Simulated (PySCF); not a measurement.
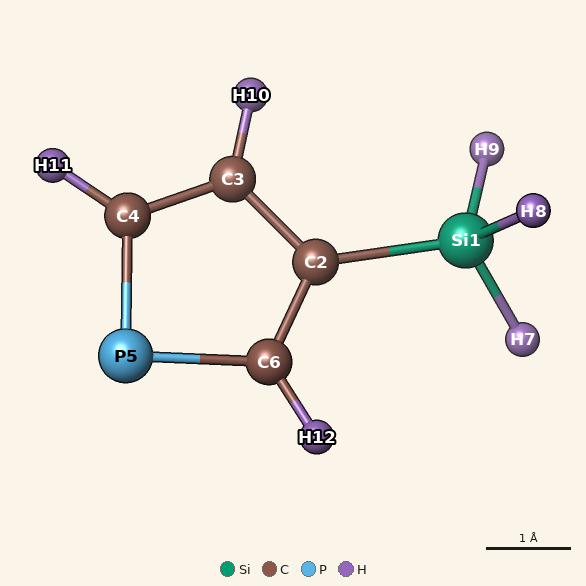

The species has charge −1 and is a spin singlet. The computed structure is the end point of a GFN2-xTB optimisation. No frequency run is at hand to confirm it as a minimum.

> How are the neighbours of atom 3 arranged?

C3 has 3 neighbours (C2 at 1.41, C4 at 1.37, H10 at 1.09 Å); the arrangement is trigonal planar.

> Describe the coordination of atom 5.

P5 has 2 neighbours (C4 at 1.75, C6 at 1.73 Å); the arrangement is bent.

> What is the geometry at C2?

C2 has 3 neighbours (Si1 at 1.84, C3 at 1.41, C6 at 1.39 Å); the arrangement is trigonal planar.

> What is the geometry at C4?

C4 has 3 neighbours (C3 at 1.37, P5 at 1.75, H11 at 1.08 Å); the arrangement is trigonal planar.

> What is the dihedral angle C3–C2–C6–P5?

0° in size, that is syn (eclipsed).

Timing: the TDDFT CAM-B3LYP/def2-SVPD run behind this (12 atoms in its input) took 23 s (wall time) on one thread of Arm Neoverse V1, with a peak memory of 0.76 GiB. The host was shared with other jobs, which can slow a run.
